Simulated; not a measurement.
## Electronic structure of CHFInNO (SMILES N#C[O][InH][F]) in real space

```xyz
6

N     0.8628   -2.3466   -1.0703
C     0.4157   -1.6114   -0.2949
O    -0.0794   -0.8406    0.5837
In   -0.3785    1.1561    0.4111
F     0.2306    1.6656   -1.3357
H    -1.0512    1.9769    1.7061
```

Geometry: PBE0-D4/def2-TZVP; core potentials replace the inner electrons of In.

The calculation used RKS PBE0-D4/def2-TZVPP.

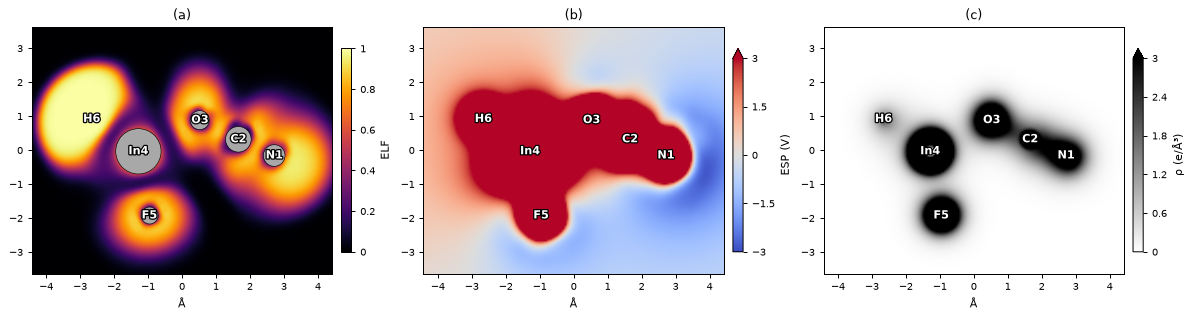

Figure 1. (a) electron localisation function; (b) molecular electrostatic potential; (c) electron density on the molecular plane. Grey discs cover the atomic cores in the ELF map.

**Read the bonding off the picture.**

Atoms in the plane: N, C, O, In, F and H. C–N (1.16 Å): ρ is about 3.5 e/Å³ halfway; the ELF peaks at about 0.85 between the atoms: a short, multiple covalent bond. C–O (1.27 Å): ρ at the midpoint is about 2.8 e/Å³; the ELF peaks at about 0.85 between the atoms (a short, strongly polar bond). In–F (1.92 Å): ρ is about 0.85 e/Å³ halfway; the ELF peaks at about 0.80 in the valence shell of F, 0.5 Å from its nucleus, and drops to about 0.15 between the two atoms. In–O (2.03 Å): ρ at the midpoint is about 0.69 e/Å³; the ELF peaks at about 0.85 in the valence shell of O, 0.6 Å from its nucleus, and drops to about 0.15 between the two atoms. In–H (1.67 Å): the density is about 1.4 e/Å³ at the midpoint; the ELF climbs to about 1 towards the hydrogen. The ELF also peaks beside F5, N1 and O3, away from the bonds: lone-pair regions. In this plane, outside the dense part of the molecule, the potential is most negative (−2.8 V) near N1.

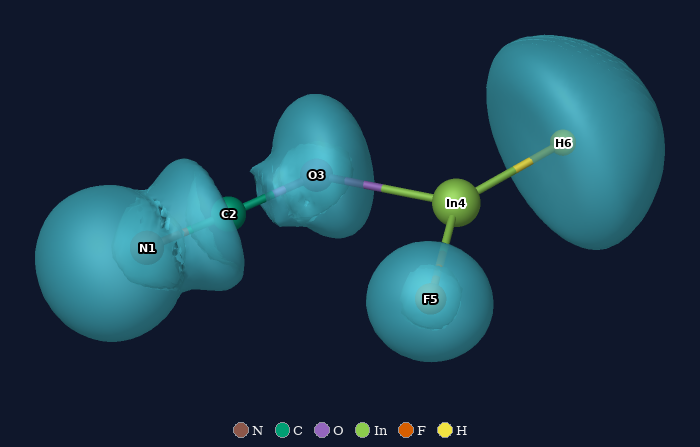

Figure 2. Isosurface of the ELF at 0.75 (cyan), seen at an oblique angle. Only the valence region is drawn (cores and ρ < 0.01 e/Å³ removed).

**What do the ELF domains correspond to?**

The ELF exceeds this value in one region around a hydrogen nucleus, one region on N in which the atom's valence shell and bonds are merged, one region on O in which the atom's valence shell and bonds are merged and one region wrapped around F (its valence shell).

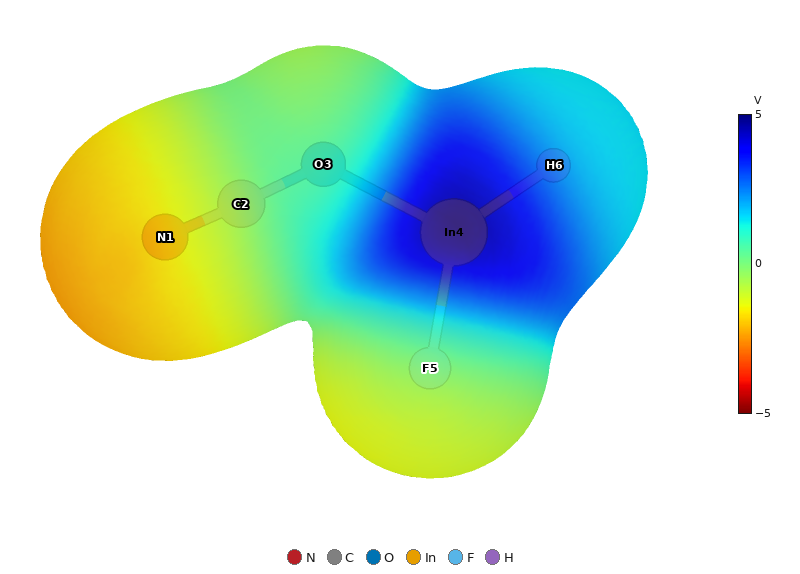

Figure 3. The molecular electrostatic potential painted on the density surface at 0.002 e/bohr³, seen across its widest extent; the colour scale runs from red (negative) to blue (positive).

**Describe the electrostatic potential map.**

The most negative region (about −2.4 V) lies over N1, the most positive (about +4.5 V) over In4. N1 is a likely acceptor of a hydrogen bond.

Timing: the PBE0-D4/def2-TZVPP single point behind this (6 atoms in its input) took 3.5 s of wall time on 2 threads of Arm Neoverse V1. Command: `dft run in.yaml --threads 2 --pin off --events-out ev --progress --plain --max-ram 4352MiB`. The host was shared, and the program was a development build.
